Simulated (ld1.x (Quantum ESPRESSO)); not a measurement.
# Bismuth: generating and testing a TM potential

Do these settings give a usable potential? It is generated, then checked for transferability, scattering, ghosts and hardness.

Method: ld1.x (Quantum ESPRESSO) 7.5, PBE, scalar-relativistic.

**1. Settings**

Typed settings, in words:

| Property | Result |
| --- | --- |
| element | bismuth (Bi, Z = 83) |
| type | norm-conserving Troullier–Martins (Kleinman–Bylander form) |
| frozen core | [Kr] 4d10 4f14 5s2 |
| valence charge | 21 |
| reference configuration | 5p6 5d10 6s1.75 6p3.25 |
| partial waves | 5p (bound): rc 1.60 bohr; 5d (bound): rc 1.40 bohr; 5f channel at 0.25 Ry: rc 1.35 bohr; 6s (bound): rc 1.50 bohr |
| occupied shells without a wave | 6p |
| local potential | the s channel |
| core correction | a·sin(br)/r model core, default radius (core density twice the valence density) |

An earlier all-electron run gives the scale for the radii.

All-electron outer shells of the reference configuration (PBE, scalar-relativistic, ld1.x):

```tsv
shell	level (eV)	outermost node (bohr)	outermost maximum (bohr)
5s	-158.24	0.44	0.77
4f	-153.04	–	0.34
5p	-96.30	0.48	0.86
5d	-27.50	0.51	1.03
6s	-14.74	0.98	1.86
6p	-4.74	1.14	2.44
```

**2. Generation**

Bi.in

```
 &input
   title='Bi', zed=83., rel=1, dft='PBE', iswitch=3,
   config='[Xe] 4f14 5d10 5f-2 6s1.75 6p3.25',
   nld=4, rlderiv=1.75, eminld=-9.0, emaxld=5.0, deld=0.04
 /
 &inputp
   pseudotype=2, tm=.true., lloc=0,
   nlcc=.true.,
   file_pseudopw='Bi.UPF', file_wfcaegen='ae.wfc', file_wfcncgen='nc.wfc', file_beta='beta', file_chi='chi'
 /
4
5P  2  1   6.00   0.00  1.60  1.60  0.0
5D  3  2  10.00   0.00  1.40  1.40  0.0
5F  4  3  -2.00   0.25  1.35  1.35  0.0
6S  1  0   1.75   0.00  1.50  1.50  0.0
 &test
   configts(1)='5p6 5d10 6s1.75 6p3.25'
 /
```

On the command line:

```sh
$ ld1.x < Bi.in > Bi.out
```

What the program wrote to Bi.out (without the banner and most projector matrices):

```text
     Program LD1 v.7.5
     --------------------------- All-electron run ----------------------------

     Bi
     scalar relativistic calculation

     atomic number is 83.00
     dft =PBE   lsd =0 sic =0 latt =0  beta=0.20 tr2=1.0E-14
     Exchange-correlation= PBE
                           (   1   4   3   4   0   0   0)
     mesh =1283 r(mesh) = 100.09897 a.u. xmin = -7.00 dx = 0.01250
     1 Ry =  13.60569312 eV, c = 137.03599908

     n l     nl                  e(Ry)          e(Ha)          e(eV)
     1 0     1S 1( 2.00)     -6665.5408     -3332.7704    -90689.3030
     2 0     2S 1( 2.00)     -1197.6214      -598.8107    -16294.4690
     2 1     2P 1( 6.00)     -1024.1957      -512.0979    -13934.8930
     3 0     3S 1( 2.00)      -289.1174      -144.5587     -3933.6429
     3 1     3P 1( 6.00)      -239.5853      -119.7927     -3259.7247
     4 0     4S 1( 2.00)       -66.3881       -33.1941      -903.2567
     4 1     4P 1( 6.00)       -50.1639       -25.0819      -682.5140
     3 2     3D 1(10.00)      -189.9168       -94.9584     -2583.9499
     5 0     5S 1( 2.00)       -11.6303        -5.8151      -158.2383
     5 1     5P 1( 6.00)        -7.0782        -3.5391       -96.3032
     4 2     4D 1(10.00)       -31.6420       -15.8210      -430.5114
     4 3     4F 1(14.00)       -11.2485        -5.6243      -153.0440
     5 2     5D 1(10.00)        -2.0210        -1.0105       -27.4967
     6 0     6S 1( 1.75)        -1.0835        -0.5417       -14.7411
     6 1     6P 1( 3.25)        -0.3487        -0.1743        -4.7440

     final scf error:  3.2E-15 reached in  29 iterations

     Etot =  -43061.368674 Ry,  -21530.684337 Ha, -585879.767631 eV

     Ekin =   48864.350863 Ry,   24432.175431 Ha,  664833.362491 eV
     Encl = -107658.798689 Ry,  -53829.399344 Ha,-1464772.576949 eV
     Eh   =   16522.141110 Ry,    8261.070555 Ha,  224795.181679 eV
     Exc  =    -789.061958 Ry,    -394.530979 Ha,  -10735.734852 eV

     normalization and overlap integrals

     s(1S/1S) =  1.000000  <r> =   0.0158  <r2> =    0.0003  r(max) =   0.0096
     s(2S/2S) =  1.000000  <r> =   0.0665  <r2> =    0.0052  r(max) =   0.0561
     s(2P/2P) =  1.000000  <r> =   0.0605  <r2> =    0.0045  r(max) =   0.0471
     s(3S/3S) =  1.000000  <r> =   0.1716  <r2> =    0.0337  r(max) =   0.1582
     s(3P/3P) =  1.000000  <r> =   0.1737  <r2> =    0.0350  r(max) =   0.1582
     s(4S/4S) =  1.000000  <r> =   0.3770  <r2> =    0.1603  r(max) =   0.3565
     s(4P/4P) =  1.000000  <r> =   0.4026  <r2> =    0.1841  r(max) =   0.3748
     s(3D/3D) =  1.000000  <r> =   0.1575  <r2> =    0.0290  r(max) =   0.1295
     s(5S/5S) =  1.000000  <r> =   0.8308  <r2> =    0.7730  r(max) =   0.7739
     s(5P/5P) =  1.000000  <r> =   0.9480  <r2> =    1.0127  r(max) =   0.8553
     s(4D/4D) =  1.000000  <r> =   0.4225  <r2> =    0.2059  r(max) =   0.3795
     s(4F/4F) =  1.000000  <r> =   0.4410  <r2> =    0.2321  r(max) =   0.3434
     s(5D/5D) =  1.000000  <r> =   1.2332  <r2> =    1.7612  r(max) =   1.0316
     s(6S/6S) =  1.000000  <r> =   2.1657  <r2> =    5.3117  r(max) =   1.8564
     s(6P/6P) =  1.000000  <r> =   3.0337  <r2> =   10.6723  r(max) =   2.4441

     ------------------------ End of All-electron run ------------------------

     --------------------- Generating NC pseudopotential ---------------------

      Generating local pot.: lloc=0, matching radius rcloc =   1.5000

      Computing core charge for nlcc:

       r > 0.69 : true rho core
       r < 0.69 : rho core = a sin(br)/r    a=  59.85  b=   3.81

      Integrated core pseudo-charge :  18.39

      Wfc   5P  rcut= 1.618  Using Troullier-Martins method

      Wfc   5D  rcut= 1.393  Using Troullier-Martins method

      Wfc   5F  rcut= 1.358  Using Troullier-Martins method

     ------------------- End of pseudopotential generation -------------------

     [... the all-electron block is printed once more ...]


     Computing logarithmic derivative in   1.75493

       Warning: n=2, l=1 expected 0 nodes, found 1
       Setting wfc to zero for this iteration
       (This warning will only be printed once per wavefunction)

     Computing logarithmic derivative in   1.75493
     Computing the partial wave expansion
       no projector for channel:   0
     R is outside the sphere for l=    1 j= 0.00
     R is outside the sphere for l=    2 j= 0.00
     R is outside the sphere for l=    3 j= 0.00

     ---------------------- Testing the pseudopotential ----------------------

     Bi
     scalar relativistic calculation

     atomic number is 83.00   valence charge is 21.00
     dft =PBE   lsd =0 sic =0 latt =0  beta=0.20 tr2=1.0E-14
     mesh =1283 r(mesh) = 100.09897 xmin = -7.00 dx = 0.01250

     n l     nl             e AE (Ry)        e PS (Ry)    De AE-PS (Ry)
     2 1     5P   1( 6.00)       -7.07816       -7.07816       -0.00000
     3 2     5D   1(10.00)       -2.02097       -2.02099        0.00002
     1 0     6S   1( 1.75)       -1.08345       -1.08344       -0.00001
     3 1     6P   1( 3.25)       -0.34868       -0.26537       -0.08331  !

     eps = 9.8E-15  iter = 19

     Etot =  -43061.368674 Ry,  -21530.684337 Ha, -585879.767631 eV
     Etotps =  -381.758127 Ry,    -190.879063 Ha,   -5194.083919 eV

     Ekin =     119.018256 Ry,      59.509128 Ha,    1619.325867 eV
     Encl =    -493.069974 Ry,    -246.534987 Ha,   -6708.558754 eV
     Ehrt =     275.907297 Ry,     137.953649 Ha,    3753.910015 eV
     Ecxc =     -83.694252 Ry,     -41.847126 Ha,   -1138.718315 eV
     (Ecc =     -46.436395 Ry,     -23.218198 Ha,    -631.799346 eV)
     Epseu=    -199.919453 Ry,     -99.959727 Ha,   -2720.042733 eV

     ---------------------- End of pseudopotential test ----------------------
```

It took 3.6 s on 1 thread, shared host. This counts the later configuration tests of the new file too.

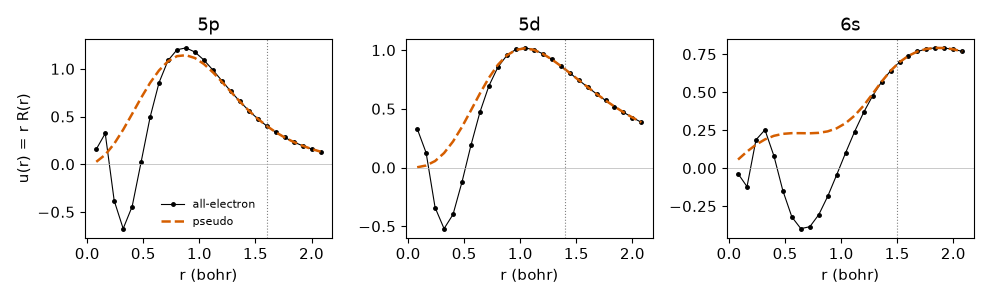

All-electron and pseudo partial waves (5p, 5d, 6s), with the matching radii dotted. The curves join 26 sampled radii, too few to resolve the innermost nodes.

(Continued in part 2 of 2.)
